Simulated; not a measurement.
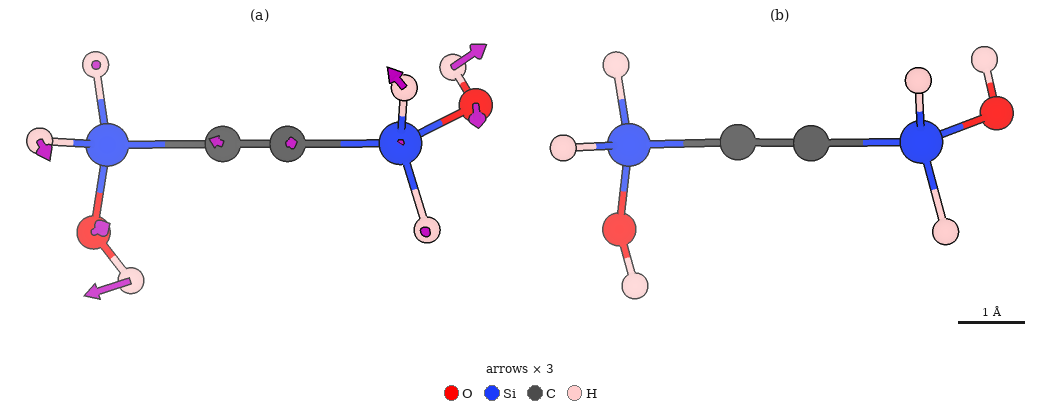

The structure of C$_{2}$H$_{6}$O$_{2}$Si$_{2}$ (coarse preliminary run) before (left) and after (right) a relaxation, at one scale. The purple arrows give the displacements, 3 times their true length.

Style: ball-and-stick. Shown at a tilt.

The start comes from a force field.

The calculation used an electronic-structure code, RKS PBE-D4/def2-SVP.

Input file:
```yaml
crystal:
  periodic: [false, false, false]
  atoms:
    - {symbol: O, position_ang: [2.848900, 1.521100, 0.945600]}
    - {symbol: Si, position_ang: [2.420700, 0.003700, 0.506900]}
    - {symbol: C, position_ang: [0.553400, -0.181400, 0.200800]}
    - {symbol: C, position_ang: [-0.523000, -0.282900, 0.029400]}
    - {symbol: Si, position_ang: [-2.433600, -0.472300, -0.287600]}
    - {symbol: O, position_ang: [-2.830700, 0.024000, -1.812300]}
    - {symbol: H, position_ang: [2.096100, 2.071200, 1.327700]}
    - {symbol: H, position_ang: [2.896300, -0.869700, 1.599200]}
    - {symbol: H, position_ang: [3.184100, -0.328200, -0.674100]}
    - {symbol: H, position_ang: [-2.845200, -1.876100, -0.079800]}
    - {symbol: H, position_ang: [-3.205800, 0.367400, 0.711600]}
    - {symbol: H, position_ang: [-2.084300, -0.031900, -2.433500]}
basis:
  gaussian: {orbitals: def2-SVP}
hamiltonian: {xc: pbe, dispersion: d4}
relax: {f_tol: 0.03, max_steps: 200}
```

Q: What changed between the two?

A: The atom that moves furthest after the best rigid fit is H12 (0.26 Å). Largest moves by element: H 0.26 Å, O 0.19 Å, C 0.08 Å, Si 0.03 Å. Near-neighbour distances that change, for instance: C3–C4 1.095 → 1.239 Å, C4–Si5 1.946 → 1.845 Å, Si2–C3 1.901 → 1.845 Å, Si2–H9 1.445 → 1.496 Å. Bond angles that change, for instance: O1–Si2–H8 105.4° → 112.7°, C3–Si2–H8 112.2° → 106.9°, H8–Si2–H9 107.4° → 110.6°. Among other motions, groups turn about O1–Si2 by about 30°, Si5–O6 by about 25°. The energy falls by 36.7 kcal/mol in 7 accepted moves (8 points after the start). The largest force component goes from 21 to 0.014 eV/Å. The line search rejected the trial step at point 7 of the run, counted from 0. The forces were under the threshold at step 6 (counted from 0), but the run went on from there.

Time and hardware: the run behind this (12 atoms in its input) took 14 s of wall time on 4 threads (processor not recorded). The program was a development build.
